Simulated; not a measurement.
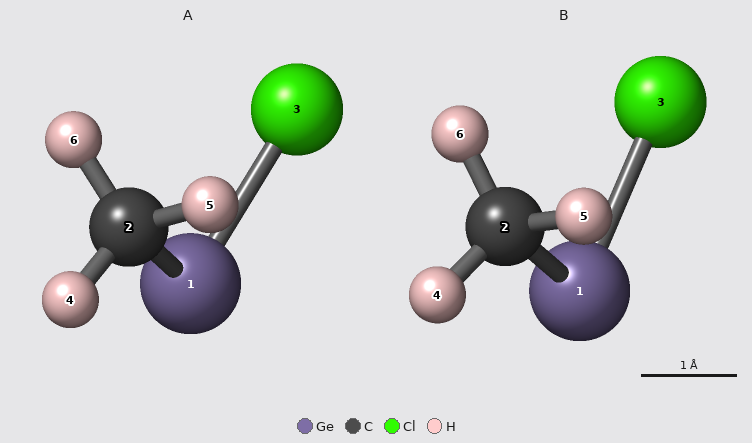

Two geometries of CH₃ClGe, drawn at one scale. One is the start of a relaxation, the other its converged end. The picture is a ball-and-stick view, seen from a free direction.

All numbers below come from RKS PBE0-D4/def2-TZVP. Settings: force threshold 0.005 eV/Å; at most 200 steps.

Which one is relaxed?

Structure A is the relaxed one. The atom that moves furthest after the best rigid fit is Cl3 (0.18 Å). Largest moves by element: Cl 0.18 Å, Ge 0.18 Å, H 0.14 Å, C 0.01 Å. Among the contacts that change: Ge1–Cl3 2.258 → 2.199 Å. Bond angles that change, for instance: Ge1–C2–H6 112.8° → 109.5°, Ge1–C2–H5 106.8° → 109.5°. Over 10 accepted moves (12 points after the start) the energy falls by 2.50 kJ/mol. Largest force component: 0.48 eV/Å at the start, 0.00059 eV/Å at the end. The line search rejected the trial steps at points 6, 11 of the run, counted from 0. Cost: 35 s on 4 threads of Intel Xeon @ 2.50GHz, on a shared host.
